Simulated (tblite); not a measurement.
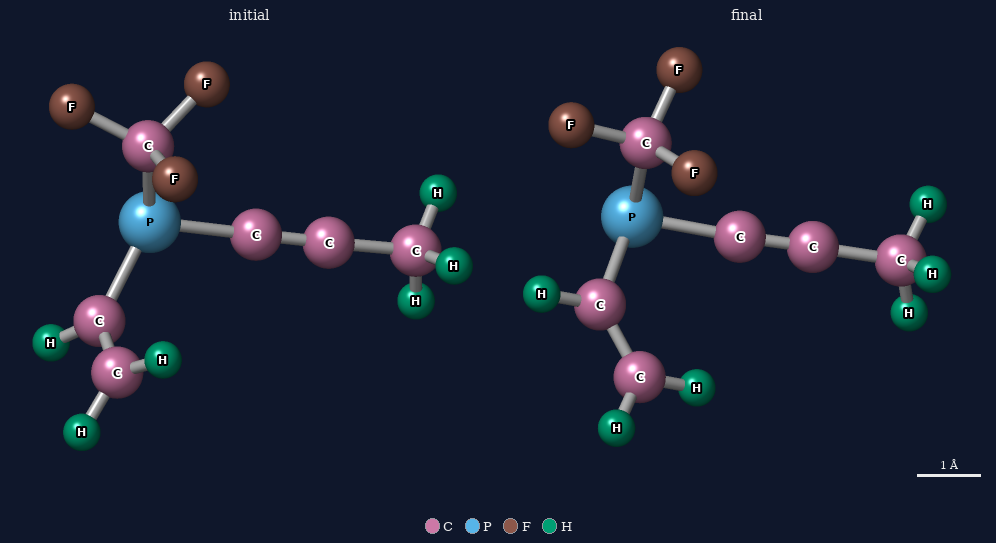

The structure of C$_{6}$H$_{6}$F$_{3}$P before (left) and after (right) a relaxation, at one scale.

Style: ball-and-stick. Shown at a tilt.

The calculation used GFN2-xTB geometry optimisation, gas phase in tblite 0.8.0. 

Question: Summarise the run.

Answer: The energy falls by 30.9 kcal/mol in 140 geometry steps. The atom that moves furthest after the best rigid fit is an H atom (2.02 Å). By element the largest moves are H 2.02 Å, C 0.69 Å, F 0.60 Å, P 0.44 Å. Among the contacts that change: C–P 1.827 → 1.898 Å, C–F 1.399 → 1.340 Å, C–P 1.796 → 1.756 Å, C–H 1.113 → 1.078 Å. Bond angles that change, for instance: C–P–C 116.6° → 93.8°, C–P–C 108.7° → 94.6°, C–P–C 112.1° → 101.1°. The run took 0.95 s on 1 thread of Arm Neoverse V2, with other jobs on the host.
